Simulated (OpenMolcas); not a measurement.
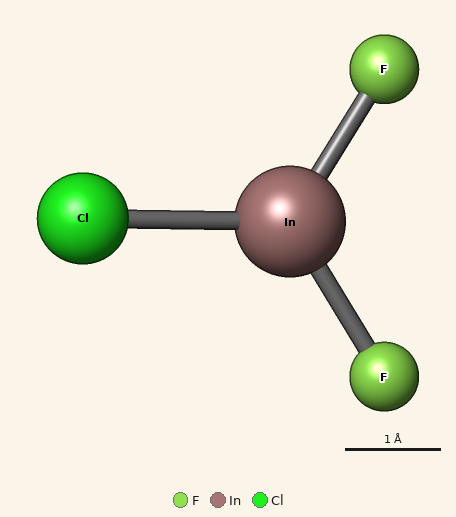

Figure 1. The structure as given in the input (ball-and-stick view, seen at a tilt). Sticks mark near contacts. Bond lengths as drawn: Cl–In 2.28 Å and F–In 1.92 Å.

## Single-point calculation, with input and output: InClF₂ (part 1 of 2)

System: InClF₂, SMILES [F][In]([F])[Cl].
Method: HF/ANO-RCC-MB, RHF, DKH2 (OpenMolcas 26.06).

The geometry comes from this level: PBE0-D4/def2-TZVP.

## The input
```
>>> EXPORT MOLCAS_PRINT=2

&GATEWAY
  Coord=mol.xyz
  Basis=ANO-RCC-MB
  Group=NoSym

&SEWARD

&SCF
  PrOrbitals=0

&LOCALISATION
  Occupied
  Freeze
  Pipek-Mezey

&LOCALISATION
  FileOrb=$Project.LocOrb
  Virtual
  Pipek-Mezey
```

## File mol.xyz
```
4

F      0.588200     0.614600     1.749600
In     0.046700    -0.040500     0.025100
F      0.831500    -1.720700    -0.482100
Cl    -1.410900     1.086300    -1.312800
```

Hardware: 1 thread of Arm Neoverse V1, 24 GiB of memory available, shared host.

Run as:
```bash
export MOLCAS_MEM=1860
pymolcas step1.input > step1.log
```

## What the program printed
```
--- Start Module: gateway ---

                                              &GATEWAY

                       available to each process: 1.9 GB of memory, 1 thread

++    Symmetry information:
      ---------------------

                    Character Table for C1

                             E
                    a        1  x, y, xy, Rz, z, xz, Ry, yz, Rx, I
--

++    Basis set information:
      ----------------------

      Basis set label: F.ANO-RCC...2S1P.

      Electronic valence basis set:
      ------------------
      Associated Effective Charge   9.000000 au
      Associated Actual Charge      9.000000 au
      Nuclear Model: Point charge

      Shell  nPrim  nBasis  Cartesian Spherical Contaminant
         s      14       2        X
         p       9       1        X

      Basis set label: IN.ANO-RCC...5S4P2D.

      Electronic valence basis set:
      ------------------
      Associated Effective Charge  49.000000 au
      Associated Actual Charge     49.000000 au
      Nuclear Model: Point charge

      Shell  nPrim  nBasis  Cartesian Spherical Contaminant
         s      22       5        X
         p      19       4        X
         d      13       2                 X

      Basis set label: F.ANO-RCC...2S1P.

      Electronic valence basis set:
      ------------------
      Associated Effective Charge   9.000000 au
      Associated Actual Charge      9.000000 au
      Nuclear Model: Point charge

      Shell  nPrim  nBasis  Cartesian Spherical Contaminant
         s      14       2        X
         p       9       1        X

      Basis set label: CL.ANO-RCC...3S2P.

      Electronic valence basis set:
      ------------------
      Associated Effective Charge  17.000000 au
      Associated Actual Charge     17.000000 au
      Nuclear Model: Point charge

      Shell  nPrim  nBasis  Cartesian Spherical Contaminant
         s      17       3        X
         p      12       2        X
--

++    Molecular structure info:
      -------------------------

                    ************************************************
                    **** Cartesian Coordinates / bohr, angstrom ****
                    ************************************************

     Center  Label                x              y              z                     x              y              z
        1      F1               1.111537       1.161426       3.306265              0.588200       0.614600       1.749600
        2      IN2              0.088250      -0.076534       0.047432              0.046700      -0.040500       0.025100
        3      F3               1.571307      -3.251652      -0.911037              0.831500      -1.720700      -0.482100
        4      CL4             -2.666215       2.052809      -2.480832             -1.410900       1.086300      -1.312800

                    ***************************************
                    *    InterNuclear Distances / bohr    *
                    ***************************************

               1 F1            2 IN2           3 F3            4 CL4
    1 F1       0.000000
    2 IN2      3.633132        0.000000
    3 F3       6.121460        3.633111        0.000000
    4 CL4      6.968247        4.302709        6.968368        0.000000

                    *******************************************
                    *    InterNuclear Distances / angstrom    *
                    *******************************************

               1 F1            2 IN2           3 F3            4 CL4
    1 F1       0.000000
    2 IN2      1.922571        0.000000
    3 F3       3.239337        1.922559        0.000000
    4 CL4      3.687438        2.276895        3.687502        0.000000
--

            Nuclear Potential Energy            493.51066054 au

--- Stop Module: gateway /rc=_RC_ALL_IS_WELL_ ---

--- Start Module: seward ---

                                              &SEWARD

                       available to each process: 1.9 GB of memory, 1 thread

               SEWARD will generate:
                  Multipole Moment integrals up to order  2
                  Kinetic Energy integrals
                  Nuclear Attraction integrals (point charge)
                  One-Electron Hamiltonian integrals
                  Velocity integrals
                  Relativistic Douglas-Kroll-Hess integrals:
                    - Parametrization         : EXP
                    - DKH order of Hamiltonian: 2
                    - DKH order of Properties : 0
                         - multipole moment operators
                         - electric potential operators
                         - contact operators
                  Orbital angular momentum around ( -0.1710   0.1239  -0.1905 )
                  Velocity quadrupole around ( -0.1710   0.1239  -0.1905 )
                  Atomic mean-field integrals
                  Two-Electron Repulsion integrals

                   Integrals are discarded if absolute value <: 1.00E-14
                   Integral cutoff threshold is set to       <: 1.00E-16

            Nuclear Potential Energy            493.51066054 au

      Basis set specifications :
      Symmetry species         a
      Basis functions           46

--- Stop Module: seward /rc=_RC_ALL_IS_WELL_ ---
--- Module seward spent 3 seconds ---

--- Start Module: scf ---

                                                &SCF

                       available to each process: 1.9 GB of memory, 1 thread

++    Input section:
      --------------

      Header of the integral files:

      Cartesian coordinates in angstrom:
      -----------------------------------------------------
      No.  Label        X            Y            Z
      -----------------------------------------------------
       1   F1         0.58820000   0.61460000   1.74960000
       2   IN2        0.04670000  -0.04050000   0.02510000
       3   F3         0.83150000  -1.72070000  -0.48210000
       4   CL4       -1.41090000   1.08630000  -1.31280000
      -----------------------------------------------------
      Nuclear repulsion energy =  493.51066054
--

++    Orbital specifications:
      -----------------------

      Symmetry species               1
                                     a
      Frozen orbitals                0
      Occupied orbitals             42
      Secondary orbitals             4
      Deleted orbitals               0
      Total number of orbitals      46
      Number of basis functions     46
--

      Molecular charge                           0.000

++    Optimization specifications:
      ----------------------------

      SCF Algorithm: Conventional
      Minimized density differences are used
      Number of density matrices in core                 5
      Maximum number of NDDO SCF iterations            400
      Maximum number of HF SCF iterations              400
      Threshold for SCF energy change             1.00E-09
      Threshold for density matrix                1.00E-04
      Threshold for Fock matrix                   1.50E-04
      Threshold for linear dependence             1.00E-09
      Threshold at which DIIS is turned on        1.50E-01
      Maximum depth in the DIIS procedure                5
      Maximum depth in the BFGS Hessian update          30
      Threshold at which QNR/C2DIIS is turned on  7.50E-02
      Threshold for Norm(delta) (QNR/C2DIIS)      1.00E-03
      All orbitals punched on: SCFORB
--

      Input vectors read from INPORB
      Orbital file label: *Guess orbitals

++ Convergence information
                                   SCF        iterations: Energy and convergence statistics

Iter     Tot. SCF        One-elec.       Two-elec.     Energy      Max Dij or  Max Fij      DNorm      TNorm      AccCon     Time
         Energy          Energy          Energy        Change      Delta Norm                                                in Sec.

 The total and one-electron energies are shifted by a value of      6000. a.u.

   1  -536.971901903 -3986.912814782  2956.430252340   0.00E+00    2.26E-01*   8.13E-02*    1.30E+01   5.67E+02   None         0.
   2  -537.054050291 -3988.056755167  2957.492044338  -8.21E-02*   5.79E-02*   2.32E-02*    1.32E+00   5.67E+02   EDIIS        0.
   3  -537.059995955 -3988.458074994  2957.887418501  -5.95E-03*   2.37E-02*   9.88E-03*    3.09E-01   5.67E+02   c2DIIS       0.
   4  -537.061034507 -3988.646737531  2958.075042486  -1.04E-03*   7.34E-03*   3.24E-03*    5.99E-02   5.67E+02   QNRc2DIIS    0.
   5  -537.061131966 -3988.685435743  2958.113643239  -9.75E-05*   5.90E-03*   1.05E-03*    8.48E-03   5.67E+02   QNRc2DIIS    0.
   6  -537.061157717 -3988.718490504  2958.146672249  -2.58E-05*   4.43E-04    1.53E-04*    2.37E-03   5.67E+02   QNRc2DIIS    0.
   7  -537.061157956 -3988.718781538  2958.146963044  -2.39E-07*   2.47E-04    4.39E-05     3.82E-04   5.67E+02   QNRc2DIIS    0.
   8  -537.061157996 -3988.717972676  2958.146154142  -3.98E-08*   2.98E-05    6.12E-06     1.41E-04   5.67E+02   QNRc2DIIS    0.
   9  -537.061157996 -3988.717911716  2958.146093182  -6.60E-10    4.45E-06    1.05E-06     2.17E-04   5.67E+02   QNRc2DIIS    0.

       Convergence after   9 Iterations
--

 *****************************************************************************************************************************
 *                                             SCF/KS-DFT Program, Final results                                             *
 *                                                       Final Results                                                       *
 *****************************************************************************************************************************

::    Total SCF energy                              -6537.0611579963
      One-electron energy                           -9988.7179117160
      Two-electron energy                            2958.1460931815
      Nuclear repulsion energy                        493.5106605381
      Kinetic energy (interpolated)                  7415.7547221617
      Virial theorem                                    0.8815098939
      Total spin, S(S+1)                                0.0000000000
      Total spin, S                                     0.0000000000
      Max non-diagonal density matrix element           0.0000067368
      Max non-diagonal Fock matrix element              0.0000009694

      No orbitals printed

++    Molecular charges:
      ------------------

      Mulliken charges per centre
      ---------------------------

                F1      IN2     F3      CL4
      Total    9.6119 47.3020  9.6119 17.4742

      N-E     -0.6119  1.6980 -0.6119 -0.4742

      Total electronic charge=   84.000000

      Total            charge=   -0.000000
--

++    Static properties:
      ------------------

      LoProp Charges per center

                   F1       IN2      F3       CL4
      Nuclear      9.0000  49.0000   9.0000  17.0000
      Electronic  -9.5057 -47.6736  -9.5057 -17.3151

      Total       -0.5057   1.3264  -0.5057  -0.3151
--
```

Cost: the OpenMolcas run behind this (4 atoms in its input) took 5.4 s of wall time on one thread of Arm Neoverse V1. The machine was shared with other jobs.
